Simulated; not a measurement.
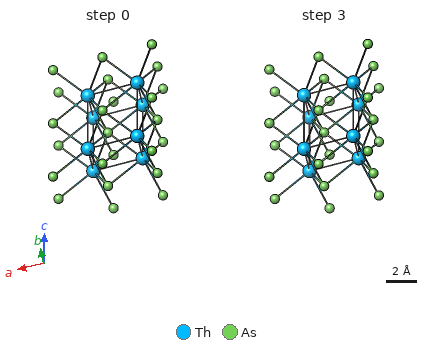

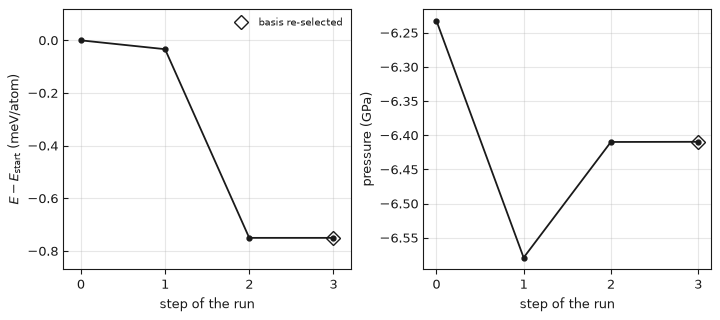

First and last geometry of a relaxation of crystalline ThAs (built on the WC type) (coarse preliminary run), with the history of the run. Style: ball-and-stick. Shown: the cell of the calculation, from a free direction.

Case: volume 28.698 Å^3/atom.

Theory: DFT PBEsol, scalar-relativistic, plane waves, PAW.

Input file:
```yaml
crystal:
  lattice:
    - [4.1222299632, 0.0, 0.0]
    - [-2.0611149816, 3.5699558684, 0.0]
    - [0.0, 0.0, 3.9001973315]
  atoms:
    - { symbol: Th, position: [0.0, 0.0, 0.0] }
    - { symbol: As, position: [0.6666666667, 0.3333333333, 0.5] }
basis:
  ecutwfc: 420
  ecutrho_ratio: 4
kpoints:
  mp_grid: { grid: [6, 6, 4] }
hamiltonian:
  xc: pbesol
scf:
  occupations: { method: gaussian, width: 0.05 }
output:
  forces: true
  stress: true
  eigenvalues: true
relax:
  f_tol: 0.04
  max_steps: 40
  cell: { stress_tol: 0.4, fix: [volume] }
```

Launched with:
```bash
dft run input.yaml --threads 4 --pin off --max-ram 4096MiB --backend cpu --events-out ev --progress --plain --runs-dir out
```

Did the run converge, and what did it change?

It converged. Over 2 accepted moves (3 points after the start) the energy falls by 0.7 meV per atom. All forces vanish by symmetry, so only the cell relaxes. Pressure: −6.23 GPa at the start and −6.41 GPa at the end. At 1 point the geometry stayed and the basis and grid were re-selected for the new cell (energy shift of less than 0.05 meV per atom at most each time). The atoms keep their places relative to the cell (all moves are under 0.005 Å). The drawn cell changes at constant volume: a = b 4.122 → 4.107 Å (−0.4 %), c 3.900 → 3.928 Å (+0.7 %). The space group stays P-6m2 (No. 187). Cost: 3.2 s on 4 threads of Arm Neoverse V1 (shared host), peak memory 0.38 GiB.

```
step  E − E(0), meV/atom  pressure, GPa                      note
   0                0.00          -6.23                          
   1               -0.03          -6.58                          
   2               -0.75          -6.41                          
   3               -0.75          -6.41  same geometry, new basis
```

Limits of the set-up: the k-point mesh is coarse for a cell with partly filled bands.
